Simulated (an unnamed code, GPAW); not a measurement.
# Cutoff, mesh and smearing for puckered GeS bilayer, AB

Wanted: a convergence study on the slab puckered GeS bilayer, AB. Where a layer proves gapped, the work function hangs on where the smearing puts the Fermi level, and the band edges take its place.

Program: GPAW 26.7.0 and the unnamed code. Level of theory: unnamed-code plane waves; layer without images along its normal, relaxation of atoms and in-plane cell, with D3(BJ) dispersion; PAW set soft_1, in the first sound run; inputs show where later runs differ. Results are calculated unless marked as measured.

## 1. Set-up

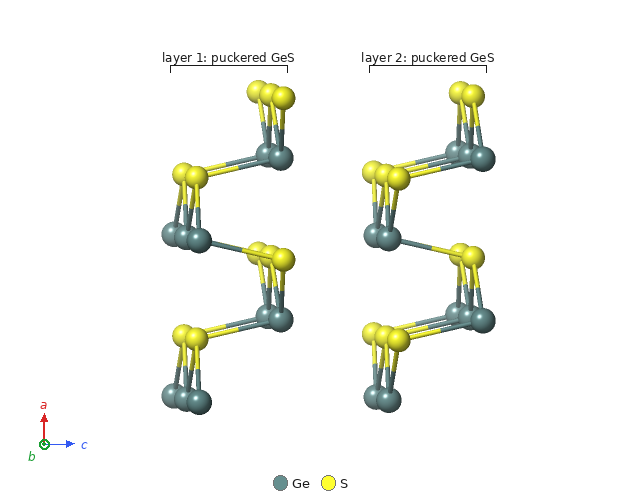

The cell as given, from the side, with the c axis across the page (germanium teal, sulfur yellow). 2×2×1 cells are drawn. Some periodic images of atoms are drawn too.

The cell holds 8 atoms: 4 Ge and 4 S. Its edges and angles: a = 4.470 Å, b = 3.670 Å, c = 25.880 Å, α = 90.0°, β = 90.0°, γ = 90.0°. Regions: layer 1: puckered GeS, 4 atoms (2 Ge and 2 S); layer 2: puckered GeS, 4 atoms (2 Ge and 2 S). Vacuum lies along c.

As a file:

```cif
data_structure
_symmetry_space_group_name_H-M 'P 1'
_symmetry_Int_Tables_number 1
_cell_length_a 4.4700
_cell_length_b 3.6700
_cell_length_c 25.8800
_cell_angle_alpha 90.000
_cell_angle_beta 90.000
_cell_angle_gamma 90.000
_cell_volume 424.56
loop_
_atom_site_label
_atom_site_type_symbol
_atom_site_fract_x
_atom_site_fract_y
_atom_site_fract_z
_atom_site_occupancy
Ge1 Ge 0.06000 0.00000 0.34776 1
S2 S 0.44000 0.50000 0.35162 1
S3 S 0.94000 0.00000 0.43818 1
Ge4 Ge 0.56000 0.50000 0.44204 1
Ge5 Ge 0.06000 0.50000 0.55796 1
S6 S 0.44000 0.00000 0.56182 1
S7 S 0.94000 0.50000 0.64838 1
Ge8 Ge 0.56000 0.00000 0.65224 1
```

## 2. Relaxation

Forces are removed first; all later runs use this geometry.

Contents of input.yaml:

```yaml
crystal:
  lattice:
    - [4.47, 0.0, 0.0]
    - [0.0, 3.67, 0.0]
    - [0.0, 0.0, 25.8799999985]
  atoms:
    - { symbol: Ge, position: [0.06, 0.0, 0.3477588872] }
    - { symbol: S, position: [0.44, 0.5, 0.3516228748] }
    - { symbol: S, position: [0.94, 0.0, 0.4381761978] }
    - { symbol: Ge, position: [0.56, 0.5, 0.4420401855] }
    - { symbol: Ge, position: [0.06, 0.5, 0.5579598145] }
    - { symbol: S, position: [0.44, 0.0, 0.5618238022] }
    - { symbol: S, position: [0.94, 0.5, 0.6483771252] }
    - { symbol: Ge, position: [0.56, 0.0, 0.6522411128] }
  periodic: [true, true, false]
kpoints:
  mp_grid: { grid: [6, 8, 1] }
hamiltonian:
  xc: pbe
  dispersion: d3bj
  pseudopotentials: { kind: paw, paw: { folder: soft_1 } }
scf:
  occupations: { method: fermi_dirac, width: 0.05 }
relax:
  f_tol: 0.01
  max_steps: 90
  cell: {}
```

Started as:

```
$ dft run input.yaml --threads 4 --pin off --max-ram 8192MiB --backend cpu --events-out ev --progress --plain --runs-dir out
```

Numbers of over 12 decimals in the logs are rounded to 6 here.

Log:

```text
Warning: crystal.periodic: the lattice vector that does not repeat stood 0.000° off the slab's normal, 25.880 Å along it as the deck builds it. The run solves the slab on a vector along the normal, 39.560 Å long, with every atom where it was (on the deck's vector they left 18.00 Å outside them, and the widest stretch free of ions among them is 3.00 Å). A fractional position that the run reports is one of the run's ce [...]
crystal.periodic: the lattice vector that does not repeat stood 0.000° off the slab's normal, 25.880 Å along it as the deck builds it. The run solves the slab on a vector along the normal, 39.560 Å long, with every atom where it was (on the deck's vector they left 18.00 Å outside them, and the widest stretch free of ions among them is 3.00 Å). A fractional position that the run reports is one of the run's cell, which [...]
Engine: dft, x86_64-unknown-linux-gnu
Pseudopotentials: kind: paw
Pseudopotential: Ge, paw, valence charge 14, recommended cutoff 420 eV (normal), soft_1/Ge.paw
Pseudopotential: S, paw, valence charge 6, recommended cutoff 420 eV (normal), soft_1/S.paw
Functional definition: PBE
  parameter kappa = 0.804
  parameter beta = 0.066725
  exchange = pbe_x(kappa = kappa, mu = beta*pi^2/3)
  correlation = pbe_c(beta = beta)
Crystal: 8 atoms, lattice volume = 648.978 Å³
Basis set: ecut = 420 eV, 12707 PW (Γ), exchange–correlation on 60×50×540 points (8 copies of the dense FFT grid, shifted against one another)
Bands: 48, of which v1, the nominal top of the filled ones, is band 40 counted from 1 (39 counted from 0)
Symmetry: 4 space group operations
Space group: Pmc21 (ITA 26), of the structure as read, at distance tolerance 8.7e-5 Å
k-points: 20 of 48 (time reversal used)
Non-local potential: Ge, projectors of the file, l = 0: 2, l = 1: 2, l = 2: 3, l = 3: 1
Non-local potential: S, projectors of the file, l = 0: 2, l = 1: 2, l = 2: 1
PAW form: soft (Blöchl's): semilocal exchange-correlation on the pseudo side does not see the compensation charge
PAW one-centre angular grid: Ge, 590 points (default); XC on 64 Gauss nodes
PAW one-centre angular grid: S, 110 points (default); XC on 64 Gauss nodes
Initial density: superposition of atomic densities (neutral atoms: chi_scale 0, normalization atom)
Initial wavefunctions: pseudopotential atomic-orbital guess
Functional: x = pbe(κ = 0.804, μ = 0.219515), c = pbe(β = 0.066725)
SCF iter   1: F=—  HF=-20793.177671 eV  |F-HF|=—  |Δ(HF+E_count)|=         —  Δρ=1.87e-2  dr2=3.65e0  ethr=3.10e-3  ⟨swp⟩=12.0  Hψ=5048  notcnv=0
preconditioner: auto → Resta (q_TF=auto, 1.925 Å⁻¹)  ε∞=1.5  [insulator: Δε(μ)=1.850 eV  Ē_g=17.828 eV  σ=0.050 eV  W_gap=1.00  n_scr=80 (ndim 8)  ℏωp=13.0 eV  f_vac=0.695  D(μ)=0.00/eV (n_scr^D=0)  ε∞_Penn≈1.5  vacuum switching on, ρ_ref=2.3e-2 e/Å³]
SCF iter   2: F=—  HF=-20792.313817 eV  |F-HF|=—  |Δ(HF+E_count)|=   8.64e-1  Δρ=8.73e-3  dr2=4.57e-1  ethr=3.10e-3  ⟨swp⟩=3.9  Hψ=1843  notcnv=0  defer=50
SCF iter   3: F=—  HF=-20792.268499 eV  |F-HF|=—  |Δ(HF+E_count)|=   4.53e-2  Δρ=4.33e-3  dr2=2.18e-1  ethr=5.72e-4  ⟨swp⟩=4.0  Hψ=1789  notcnv=0  defer=50
SCF iter   4: F=—  HF=-20792.304307 eV  |F-HF|=—  |Δ(HF+E_count)|=   3.58e-2  Δρ=3.08e-3  dr2=4.04e-1  ethr=2.72e-4  ⟨swp⟩=4.9  Hψ=1685  notcnv=0  defer=47
SCF iter   5: F=—  HF=-20792.257105 eV  |F-HF|=—  |Δ(HF+E_count)|=   4.72e-2  Δρ=1.10e-3  dr2=4.15e-2  ethr=2.72e-4  ⟨swp⟩=3.4  Hψ=1469  notcnv=0  defer=43
SCF iter   6: F=—  HF=-20792.253441 eV  |F-HF|=—  |Δ(HF+E_count)|=   3.66e-3  Δρ=2.20e-4  dr2=3.99e-4  ethr=5.18e-5  ⟨swp⟩=2.6  Hψ=1366  notcnv=0  defer=43
SCF iter   7: F=—  HF=-20792.253578 eV  |F-HF|=—  |Δ(HF+E_count)|=   1.37e-4  Δρ=1.32e-4  dr2=8.98e-5  ethr=4.99e-7  ⟨swp⟩=3.5  Hψ=2113  notcnv=0  defer=43
SCF iter   8: F=—  HF=-20792.253486 eV  |F-HF|=—  |Δ(HF+E_count)|=   9.21e-5  Δρ=5.04e-5  dr2=1.70e-5  ethr=1.12e-7  ⟨swp⟩=3.0  Hψ=1924  notcnv=0  defer=43
SCF iter   9: F=—  HF=-20792.253475 eV  |F-HF|=—  |Δ(HF+E_count)|=   1.12e-5  Δρ=2.15e-5  dr2=3.43e-6  ethr=2.13e-8  ⟨swp⟩=2.9  Hψ=1896  notcnv=0  defer=43
SCF iter  10: F=—  HF=-20792.253474 eV  |F-HF|=—  |Δ(HF+E_count)|=   1.25e-6  Δρ=4.32e-6  dr2=1.44e-7  ethr=4.29e-9  ⟨swp⟩=3.0  Hψ=1940  notcnv=0  defer=43
SCF iter  11: F=-20792.253474 eV  HF=-20792.253474 eV  |F-HF|=1.00e-8  |Δ(HF+E_count)|=   4.71e-8  Δρ=1.63e-6  dr2=2.57e-8  ethr=1.25e-10  ⟨swp⟩=7.0  Hψ=4352  notcnv=0
SCF 1 converged in 11 iterations: F = -20792.253474 eV  dr2 = 2.57e-8
  greatest PAW one-centre occupation: 0.998 electrons in one spin orbital (limit 2), on the Ge atom at site 4 (counted from 0), in its partial waves of l = 2
relax step   1: F+E_penalty+E_count = -20792.25347362 eV  Δ(F+E_penalty+E_count) = +0.000e0 eV  max|allowed force component| = 2.594e-1 eV/Å  Δτ_max = 0.0000 Å  P = -2.208 N/m  Ω = 648.978 Å³  fix = [c, alpha, beta]  reactions: c +0.000 N/m  (11 SCF iters, dr2 threshold 1.00e-7 eV, accepted)
Crystal: 8 atoms, lattice volume = 631.686 Å³
Basis set: ecut = 420 eV, 12363 PW (Γ), exchange–correlation on 60×50×540 points (8 copies of the dense FFT grid, shifted against one another)
Initial density: handed on by an earlier stage of this run
Initial wavefunctions: those handed on with the density
iter 1 solved again at ethr=1.40e-4 eV; its pass at ethr=3.10e-3 eV (dr2=1.12e-1 eV) is discarded
SCF iter   1: F=—  HF=-20792.299277 eV  |F-HF|=—  |Δ(HF+E_count)|=         —  Δρ=5.66e-3  dr2=1.13e-1  ethr=1.40e-4  ⟨swp⟩=2.3  Hψ=6382  notcnv=0  defer=1
preconditioner: auto → Resta (q_TF=auto, 1.933 Å⁻¹)  ε∞=1.5  [insulator: Δε(μ)=1.401 eV  Ē_g=18.051 eV  σ=0.050 eV  W_gap=1.00  n_scr=80 (ndim 8)  ℏωp=13.2 eV  f_vac=0.710  D(μ)=0.00/eV (n_scr^D=0)  ε∞_Penn≈1.5  vacuum switching on, ρ_ref=2.4e-2 e/Å³]
SCF iter   2: F=—  HF=-20792.293194 eV  |F-HF|=—  |Δ(HF+E_count)|=   6.08e-3  Δρ=2.81e-3  dr2=4.09e-2  ethr=1.40e-4  ⟨swp⟩=3.1  Hψ=1451  notcnv=0  defer=3
SCF iter   3: F=—  HF=-20792.303675 eV  |F-HF|=—  |Δ(HF+E_count)|=   1.05e-2  Δρ=1.79e-3  dr2=9.75e-2  ethr=5.11e-5  ⟨swp⟩=4.5  Hψ=2059  notcnv=0  defer=2  recentre
SCF iter   4: F=—  HF=-20792.293087 eV  |F-HF|=—  |Δ(HF+E_count)|=   1.06e-2  Δρ=3.36e-4  dr2=8.38e-4  ethr=5.11e-5  ⟨swp⟩=3.2  Hψ=1440  notcnv=0  defer=7
SCF iter   5: F=—  HF=-20792.293122 eV  |F-HF|=—  |Δ(HF+E_count)|=   3.45e-5  Δρ=1.44e-4  dr2=1.03e-4  ethr=1.05e-6  ⟨swp⟩=3.2  Hψ=1790  notcnv=0  defer=7
SCF iter   6: F=—  HF=-20792.292972 eV  |F-HF|=—  |Δ(HF+E_count)|=   1.50e-4  Δρ=3.14e-5  dr2=6.96e-6  ethr=1.29e-7  ⟨swp⟩=3.7  Hψ=2084  notcnv=0  defer=7
[...]
relax step   5: F+E_penalty+E_count = -20792.34291498 eV  Δ(F+E_penalty+E_count) = -1.694e-2 eV  max|allowed force component| = 3.151e-2 eV/Å  Δτ_max = 0.0246 Å  P = -0.137 N/m  Ω = 630.306 Å³  energy of the carried Pulay correction = +7.347e-4 eV  fix = [c, alpha, beta]  reactions: c +0.000 N/m  (11 SCF iters, accepted)
[...]
relax step   6: F+E_penalty+E_count = -20792.34494846 eV  Δ(F+E_penalty+E_count) = -2.033e-3 eV  max|allowed force component| = 3.896e-2 eV/Å  Δτ_max = 0.0295 Å  P = -0.176 N/m  Ω = 628.182 Å³  energy of the carried Pulay correction = +8.196e-4 eV  fix = [c, alpha, beta]  reactions: c +0.000 N/m  (7 SCF iters, dr2 threshold 7.04e-8 eV, accepted)
[...]
relax step   7: F+E_penalty+E_count = -20792.34526584 eV  Δ(F+E_penalty+E_count) = -3.174e-4 eV  max|allowed force component| = 1.502e-2 eV/Å  Δτ_max = 0.0049 Å  P = +0.148 N/m  Ω = 626.591 Å³  energy of the carried Pulay correction = +8.834e-4 eV  fix = [c, alpha, beta]  reactions: c +0.000 N/m  (6 SCF iters, dr2 threshold 9.49e-8 eV, accepted)
[...]
relax step   8: F+E_penalty+E_count = -20792.34538626 eV  Δ(F+E_penalty+E_count) = -1.204e-4 eV  max|allowed force component| = 1.030e-3 eV/Å  Δτ_max = 0.0036 Å  P = +0.007 N/m  Ω = 627.488 Å³  energy of the carried Pulay correction = +8.474e-4 eV  fix = [c, alpha, beta]  reactions: c +0.000 N/m  (6 SCF iters, dr2 threshold 2.12e-8 eV, accepted)
Initial wavefunctions: pseudopotential atomic-orbital guess (no wavefunctions were taken with the density)
iter 1 solved again at ethr=1.02e-6 eV; its pass at ethr=3.10e-3 eV (dr2=8.17e-4 eV) is discarded
SCF iter   1: F=—  HF=-20792.344569 eV  |F-HF|=—  |Δ(HF+E_count)|=         —  Δρ=1.90e-5  dr2=3.02e-7  ethr=1.02e-6  ⟨swp⟩=5.0  Hψ=8626  notcnv=0
eigensolver tolerance schedule: the retry pair's looser diagonalisation over-reported the residual by 2707.63 of it (diagonalisation noise at 8.26 of the residual, at the tolerance the schedule requests for it); recorded, not acted on — ethr = c·dr2/N_el stays at c = 1.0e-1
preconditioner: auto → Resta (q_TF=auto, 1.936 Å⁻¹)  ε∞=1.5  [insulator: Δε(μ)=1.430 eV  Ē_g=18.061 eV  σ=0.050 eV  W_gap=1.00  n_scr=76 (ndim 8)  ℏωp=13.3 eV  f_vac=0.703  D(μ)=0.00/eV (n_scr^D=0)  ε∞_Penn≈1.5  vacuum switching on, ρ_ref=2.4e-2 e/Å³]
SCF iter   2: F=—  HF=-20792.344597 eV  |F-HF|=—  |Δ(HF+E_count)|=   2.73e-5  Δρ=1.02e-5  dr2=1.18e-7  ethr=3.77e-10  ⟨swp⟩=5.2  Hψ=3124  notcnv=0
SCF iter   3: F=—  HF=-20792.344652 eV  |F-HF|=—  |Δ(HF+E_count)|=   5.57e-5  Δρ=3.28e-6  dr2=2.24e-8  ethr=1.48e-10  ⟨swp⟩=3.6  Hψ=2163  notcnv=0
SCF iter   4: F=—  HF=-20792.344666 eV  |F-HF|=—  |Δ(HF+E_count)|=   1.32e-5  Δρ=9.69e-7  dr2=5.90e-8  ethr=2.80e-11  ⟨swp⟩=3.1  Hψ=1958  notcnv=0
SCF iter   5: F=—  HF=-20792.344666 eV  |F-HF|=—  |Δ(HF+E_count)|=   5.61e-7  Δρ=3.29e-7  dr2=9.93e-10  ethr=2.80e-11  ⟨swp⟩=2.9  Hψ=1320  notcnv=0
SCF iter   6: F=—  HF=-20792.344666 eV  |F-HF|=—  |Δ(HF+E_count)|=   1.68e-7  Δρ=1.24e-7  dr2=4.24e-11  ethr=1.24e-12  ⟨swp⟩=3.0  Hψ=1540  notcnv=0
SCF iter   7: F=-20792.344666 eV  HF=-20792.344666 eV  |F-HF|=4.73e-11  |Δ(HF+E_count)|=   1.91e-8  Δρ=4.11e-8  dr2=5.11e-12  ethr=1.00e-12  ⟨swp⟩=9.5  Hψ=5824  notcnv=0
WARN: dispersion: an atom stands within reach of a switch of its C6 between two reference coordination numbers of its element: through that C6 alone, e_disp changes by 0.025 eV or more while the distances to its neighbours run over a stretch of 0.05 Å that contains this geometry (sites counted from 0 in the run's list of atoms or, in a supercell that it derives, in that cell's: here a list of 8) — site 3 (Ge): coordination number 3.302 (about 3.11 to 3.49 with every neighbour 0.05 Å farther or nearer), switch near 3.408 between the references 2.919 (weight 0.70) and 3.897 (weight 0.30), e_disp changing by some 0.03 eV; [rest of the remark cut]
SCF 9 converged in 7 iterations: F = -20792.344666 eV  dr2 = 5.11e-12
relax step   9: F+E_penalty+E_count = -20792.34466629 eV  Δ(F+E_penalty+E_count) = +7.200e-4 eV  max|allowed force component| = 1.075e-3 eV/Å  Δτ_max = 0.0000 Å  P = +0.005 N/m  Ω = 627.488 Å³  fix = [c, alpha, beta]  reactions: c +0.000 N/m  stress off target by 1.20e-2 N/m on what of the cell is left free  SCF on the basis re-selected at this cell (its energy is not comparable with the rows above)  (7 SCF iters)
basis re-selected at this cell: Δ(F+E_penalty+E_count) = +7.200e-4 eV, ΔP = -0.002 N/m vs the last step (what re-selecting the basis moved, of the pressure what is left beyond the Pulay correction that the steps carried, after the strain that the cell walked since its last selection, with what the two solves' SCF thresholds leave and, on support functions, any second-order correction that the steps lacked; it is no m [...]
dispersion: the relaxed geometry stands within reach of a switch of an atom's C6, across which e_disp changes (each atom's share, over what another start of this relaxation can change, by strains that relax.cell.fix and crystal.periodic leave, which move a neighbour at the mean distance by 0.05 Å at the most, and each atom moved with its periodic images by 0.025 Å at the most, and none along a coordinate that relax.c [...]
SCF converged after 7 iterations
Free energy (F): -20792.344666 eV
Harris-Foulkes:  -20792.344666 eV  (|F-HF|=4.73e-11)
Internal energy: -20792.344666 eV  (E = F + TS)
E sigma→0 (E₀):  -20792.344666 eV
Entropy (-TS):   -0.000000 eV (-0.000 meV/atom)
Fermi energy:    -4.183063 eV
--- Per-component energies (eV) ---
  E_band       = -1582.808188
  E_kinetic    = 783.937312
  E_local      = -244970.121488  (includes V_loc(G=0)·N_el)
  E_nonlocal   = 988.726462
  E_hartree    = 121681.136407
  E_xc         = -641.951960
  E_vxc        = -589.179857  (∫ρ·V_xc dr)
  E_paw        = -10461.594317  (= ΣΔE_a)
  E_vpaw       = -1158.443479  (= ΣTr[D̂ρ^β])
  E_aug_tail   = 0.000064  (compensation charges beyond the density's cutoff)
  E_ewald      = 111829.692706
  E_disp       = -2.169854  (pairwise vdW)
  E_smearing   = -0.000000  (= −TS)
  E_closure    = 0.000000  (closes the sum)
  Σ components = -20792.344666   (vs F -20792.344666, Δ=0.00e0)
--- Forces (eV/Å), atoms counted from 1 ---
  atom   1  Ge    -0.00074457    -0.00000000    -0.00020904
  atom   2  S      0.00079158     0.00000000    -0.00014286
  atom   3  S      0.00090132     0.00000000     0.00107520
  atom   4  Ge    -0.00094788     0.00000000    -0.00074403
  atom   5  Ge    -0.00094788     0.00000000     0.00074403
  atom   6  S      0.00090132     0.00000000    -0.00107520
  atom   7  S      0.00079158     0.00000000     0.00014286
  atom   8  Ge    -0.00074457    -0.00000000     0.00020904
  max |Σ_I F_I| component: 8.89e-7 eV/Å
--- 2D stress c σ (N/m, compression-positive) ---
       -0.002445       0.000000       0.000000
        0.000000       0.012031       0.000000
        0.000000       0.000000       0.000000
  P = ½ c Tr σ = 0.0048 N/m
--- Relaxed structure (8 steps of the walk, 7 accepted, 1 SCFs on fresh bases) ---
  F+E_penalty+E_count = -20792.34466629 eV   max|allowed force component| = 1.075e-3 eV/Å   (the final SCF, on the basis selected at the relaxed cell)
  cell:  # Å, volume = 627.4885 Å³
    - [4.291265, 0.0, 0.0]
    - [0.0, 3.696274, 0.0]
    - [0.0, 0.0, 39.560000]
  atoms:
    - { symbol: Ge, position: [0.058170, 0, 0.226403] }
    - { symbol: S, position: [0.438618, 0.5, 0.232137] }
    - { symbol: S, position: [0.941169, 0, 0.286101] }
    - { symbol: Ge, position: [0.562043, 0.5, 0.292206] }
    - { symbol: Ge, position: [0.062043, 0.5, 0.361990] }
    - { symbol: S, position: [0.441169, 0, 0.368095] }
    - { symbol: S, position: [0.938618, 0.5, 0.422060] }
    - { symbol: Ge, position: [0.558170, 0, 0.427793] }
```

Run time: 83 s. Hardware: 4 threads of Intel Xeon Platinum 8488C (Sapphire Rapids), shared host; peak memory 1.3 GiB.

The steps of the relaxation:

```
step  energy less that of the first step (eV)  largest force component (eV/Å)  volume (Å³)
   1                                   0.0000                          0.2594       648.98
   2                                  -0.0395                          0.1553       631.69
   3                                  -0.0725                          0.1269       633.57
   4                                  -0.0697                          0.1890       633.56
   5                                  -0.0894                          0.0315       630.31
   6                                  -0.0915                          0.0390       628.18
   7                                  -0.0918                          0.0150       626.59
   8                                  -0.0919                          0.0010       627.49
  9*                                  -0.0912                          0.0011       627.49
```

Relaxation steps marked * repeat the geometry before them on a plane-wave basis chosen anew for their cell, so energy and pressure can jump there. Relaxation step 4 was tried and not accepted.

The run keeps the 4 symmetry operations that it works with, so distortions that break them were not tested.

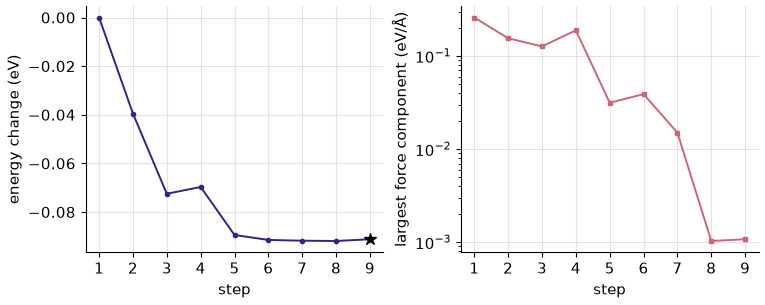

Energy and largest force along the relaxation. Stars mark steps on a basis chosen anew.

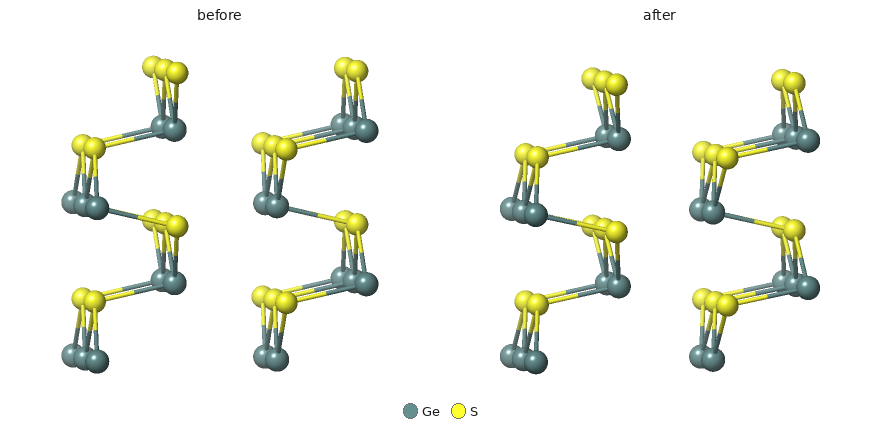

The structure before and after the relaxation, drawn at the same scale.

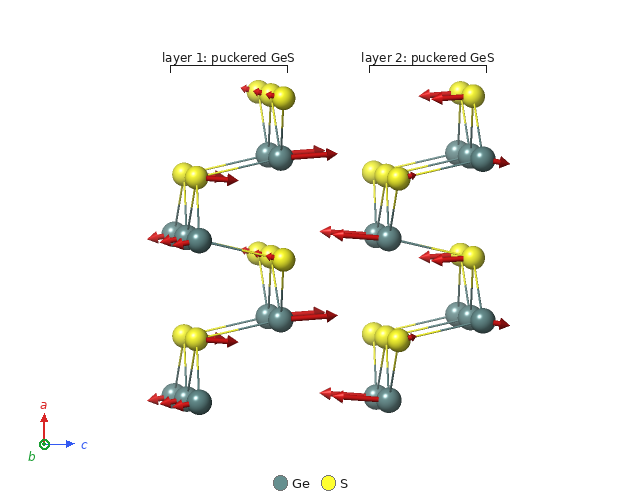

Displacements in the relaxation, exaggerated, measured against the changing cell; the longest in the cell stands for 0.12 Å. 2×2×1 cells are drawn. Some periodic images of atoms are drawn too.

```
cell as run  before  after  change
      a (Å)   4.470  4.291  -4.0 %
      b (Å)   3.670  3.696  +0.7 %
```

The atoms that moved most (Å, along periodic axes as changes of fractional coordinates times the final cell, across vacuum about the mean position):

```
atom      dx     dy      dz  length
 Ge5   0.009  0.000  -0.120   0.120
 Ge4   0.009  0.000   0.120   0.120
  S2  -0.006  0.000   0.083   0.084
  S7  -0.006  0.000  -0.083   0.084
 Ge8  -0.008  0.000   0.044   0.044
 Ge1  -0.008  0.000  -0.044   0.044
  S6   0.005  0.000   0.022   0.022
  S3   0.005  0.000  -0.022   0.022
```

This step gave:

```
free energy         : -20792.3447 eV
gap by band count   : 1.430 eV
symmetry operations : 4
```

The relaxation lowered the energy of the cell by 0.0912 eV.

[end of part 1 of 3]

[Logs are printed without paths, hosts, clocks, repeated set-up lines and the standing remarks that a program may print on its own settings, such as how far it seeks lower states.]

[Hosts, paths, dates, database ids (printed as entryN), source tags and the programs' standing remarks are cut or masked in the printed files.]
